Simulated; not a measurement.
# Calculations on BHF$_{2}$ and related structures

## 1. Relaxation

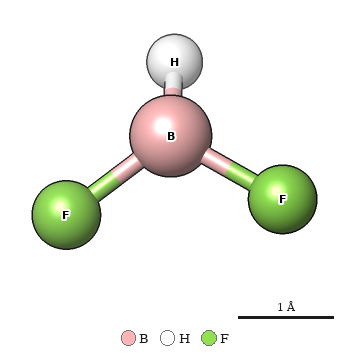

Starting structure of BHF₂. A ball-and-stick model, seen at a tilt.



Level of theory: RKS PBE0-D4/def2-TZVP.

Input file:
```yaml
crystal:
  periodic: [false, false, false]
  atoms:
    - {symbol: B, position_ang: [-0.564332, -1.049920, 0.227375]}
    - {symbol: H, position_ang: [0.510569, -1.621936, 0.199703]}
    - {symbol: F, position_ang: [-1.427928, -1.379747, -0.794348]}
    - {symbol: F, position_ang: [-1.180770, -1.024394, 1.459435]}
basis:
  gaussian: {orbitals: def2-TZVP}
hamiltonian: {xc: pbe0, dispersion: d4}
relax: {f_tol: 0.005, max_steps: 200}
```

Where does the relaxation end?

Answer. The atom that moves furthest after the best rigid fit is B1 (0.24 Å). Largest moves by element: B 0.24 Å, H 0.09 Å, F 0.08 Å. Among the contacts that change: B1–F3 1.378 → 1.313 Å, B1–H2 1.218 → 1.191 Å. Among the angles between lasting bonds that change: H2–B1–F3 115.1° → 121.0°, F3–B1–F4 112.8° → 118.1°. After 5 geometry steps the energy has fallen by 18.5 kcal/mol. Largest force component: 4.3 eV/Å at the start, 0.00084 eV/Å at the end.

The structure at the end:

```xyz
4

B    -0.6267   -1.2778    0.2702
H     0.5323   -1.5393    0.1843
F    -1.4053   -1.3038   -0.7870
F    -1.1628   -0.9551    1.4248
```

After the run, drawn alike:

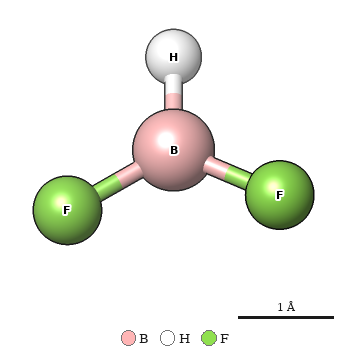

## 2. Relaxation

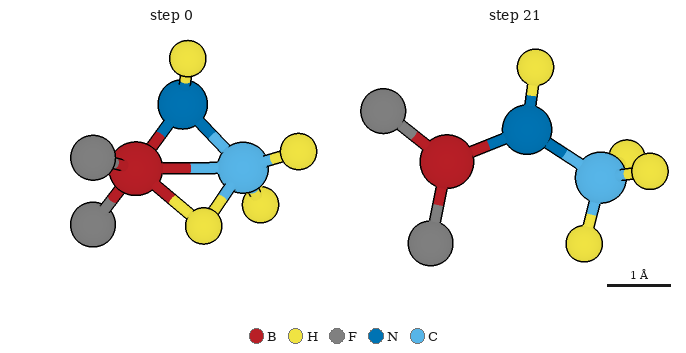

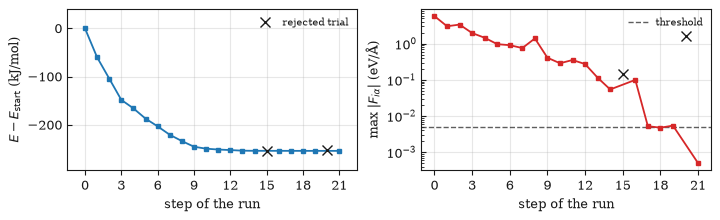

First and last geometry of a relaxation of CH4BF2N (started from a transition state, displaced along its imaginary mode), with the history of the run. Style: ball-and-stick. Shown at a tilt.

The calculation used RKS PBE0-D4/def2-TZVP.

Input file:
```yaml
crystal:
  periodic: [false, false, false]
  atoms:
    - {symbol: B, position_ang: [-0.629389, -0.566860, 0.048241]}
    - {symbol: H, position_ang: [0.794727, -0.698198, 0.463110]}
    - {symbol: F, position_ang: [-0.701058, -1.662488, -0.831424]}
    - {symbol: F, position_ang: [-1.241476, -0.854777, 1.293514]}
    - {symbol: N, position_ang: [-0.629886, 0.715237, -0.408852]}
    - {symbol: C, position_ang: [0.745719, 0.440405, -0.192046]}
    - {symbol: H, position_ang: [-0.960659, 1.334716, 0.328142]}
    - {symbol: H, position_ang: [1.339721, 1.143849, 0.424082]}
    - {symbol: H, position_ang: [1.282299, 0.148017, -1.124667]}
basis:
  gaussian: {orbitals: def2-TZVP}
hamiltonian: {xc: pbe0, dispersion: d4}
relax: {f_tol: 0.005, max_steps: 200}
```

Q: What do the curves and the structures tell?

A: It converged. After 19 accepted moves (21 points after the start) the energy has fallen by 253.9 kJ/mol. Largest force component: 5.8 eV/Å at the start, 0.0005 eV/Å at the end. The line search rejected the trial steps at points 15, 20 of the run, counted from 0. The forces were under the threshold at step 18 (counted from 0), but the run went on from there. The atom that moves furthest after the best rigid fit is F4 (1.31 Å). By element the largest moves are F 1.31 Å, H 1.08 Å, N 0.67 Å, B 0.58 Å, C 0.30 Å. Among the contacts that change: B1–H2 1.489 → 2.625 Å, B1–C6 1.721 → 2.527 Å, H2–C6 1.315 → 1.089 Å, B1–F4 1.417 → 1.332 Å. Among the angles between lasting bonds that change: B1–N5–C6 76.5° → 126.1°, B1–N5–H7 109.3° → 118.0°, H2–C6–H9 99.9° → 108.0°.

```
step  E − E(0), kJ/mol  largest force component, eV/Å      note
   0              0.00                         5.8040          
   1            -59.94                         3.0380          
   2           -103.97                         3.3810          
   3           -148.24                         1.9710          
   4           -165.81                         1.4600          
   5           -187.01                         0.9718          
   6           -203.07                         0.9101          
   7           -220.52                         0.7585          
   8           -233.53                         1.3990          
   9           -245.29                         0.4091          
  10           -249.36                         0.2881          
  11           -251.13                         0.3539          
  12           -252.23                         0.2735          
  13           -253.49                         0.1147          
  14           -253.78                         0.0543          
  15           -253.76                         0.1456  rejected
  16           -253.81                         0.0998          
  17           -253.88                         0.0052          
  18           -253.88                         0.0048          
  19           -253.89                         0.0054          
  20           -251.12                         1.6770  rejected
  21           -253.89                         0.0005
```

## 3. Reaction

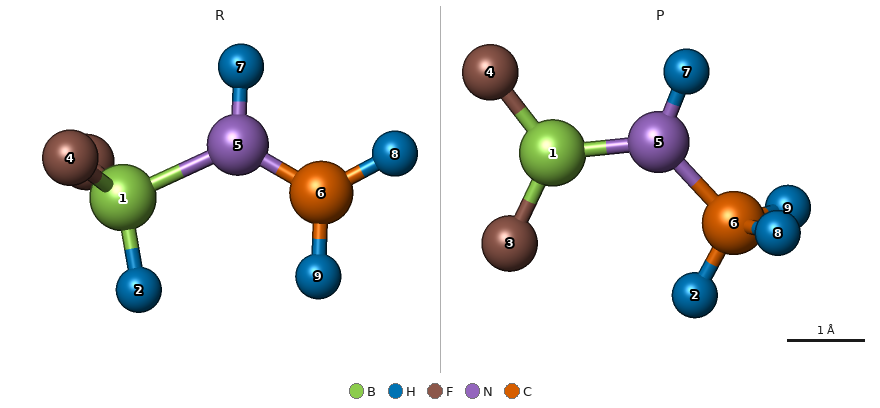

Reactant (R) and product (P) of one elementary step of CH4BF2N. The picture is a ball-and-stick view, seen at a tilt.

Stationary points at PBE0-D4/def2-TZVP, single-point energies with PBE0-D4, PBE-QIDH, PBE-D4, SPW92 (LDA), r2SCAN-D4, CAM-B3LYP-D4 (def2-TZVPP where no basis is named). The energies are electronic, without zero-point or thermal terms, and both ends are the minima reached downhill from the saddle, with any fragments still in contact.

R:
```xyz
9

B    -0.5698   -1.0528    0.1984
H     0.5021   -1.6294    0.1551
F    -1.4349   -1.3500   -0.8320
F    -1.1864   -1.0579    1.4307
N    -0.2030    0.5362   -0.0469
C     0.9527    0.9993   -0.2336
H    -0.9796    1.1934   -0.0464
H     1.1330    2.0597   -0.3903
H     1.7859    0.3015   -0.2348
```

P:
```xyz
9

B    -1.0926   -0.7816    0.3218
H     1.4187   -0.5530   -0.4056
F    -0.5474   -1.9872    0.1730
F    -2.3714   -0.7278    0.6913
N    -0.3635    0.3819    0.1023
C     1.0218    0.4558   -0.2989
H    -0.8304    1.2638    0.2308
H     1.6287    0.9808    0.4445
H     1.1361    0.9672   -1.2590
```

**Predict the saddle point between them and the barrier.**

From R over the saddle to P, a bond forms: H2–C6 (2.70 → 1.84 → 1.09 Å). A bond breaks: B1–H2 (1.22 → 1.28 → 2.62 Å). Bonds that stay but change much: B1–N5 (1.65 → 1.69 → 1.39 Å). The saddle has one imaginary mode, 560i cm⁻¹. With PBE0-D4 the barrier is 1.40 eV from R and 3.24 eV from P, and P lies 1.84 eV below R.

```tsv
level	barrier from R (eV)	barrier from P (eV)	P less R (eV)
PBE0-D4	1.40	3.24	−1.84
PBE-QIDH	1.50	3.36	−1.86
PBE-D4	1.32	3.04	−1.72
SPW92 (LDA)	1.24	3.09	−1.85
r2SCAN-D4	1.37	3.15	−1.79
CAM-B3LYP-D4	1.58	3.38	−1.79
```

Saddle geometry:

```xyz
9

B    -0.4926   -0.8106    0.1574
H     0.7239   -0.9414    0.5463
F    -0.7560   -1.6652   -0.8582
F    -1.3103   -0.8202    1.2489
N    -0.5652    0.7859   -0.4006
C     0.7360    0.6824   -0.3142
H    -0.9532    1.3604    0.3415
H     1.3530    1.2514    0.3852
H     1.2644    0.1572   -1.1062
```

The saddle point in the same view, with dashed sticks for the bonds that form or break:

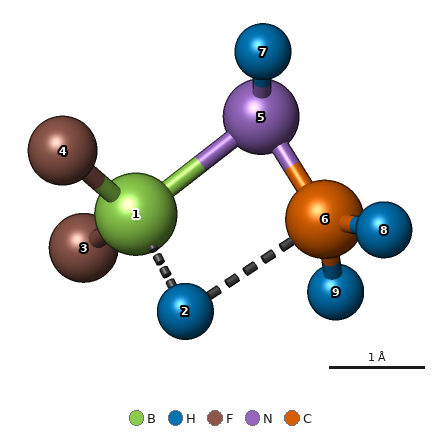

Time and hardware: 23 timed runs behind this (inputs of 4 to 9 atoms) needed 0.86 to 71 s of wall time each (median 2.1 s), on 4 threads (processor not recorded). Of these: PBE-D4/def2-TZVPP (3 runs, 9 atoms), 1.2 to 1.4 s each; PBE0-D4/def2-TZVPP (3 runs, 9 atoms), 1.7 to 1.8 s each; CAM-B3LYP-D4/def2-TZVPP (3 runs, 9 atoms), 1.8 to 2.1 s each; PBE0-D4/def2-TZVP relaxation (4 atoms), 2.9 s; PBE0-D4/def2-TZVP (9 atoms), 43 s; PBE0-D4/def2-TZVP vibrational analysis (3 runs, 9 atoms), 65 to 71 s each. Each time covers all that its run computed. The program was a development build.
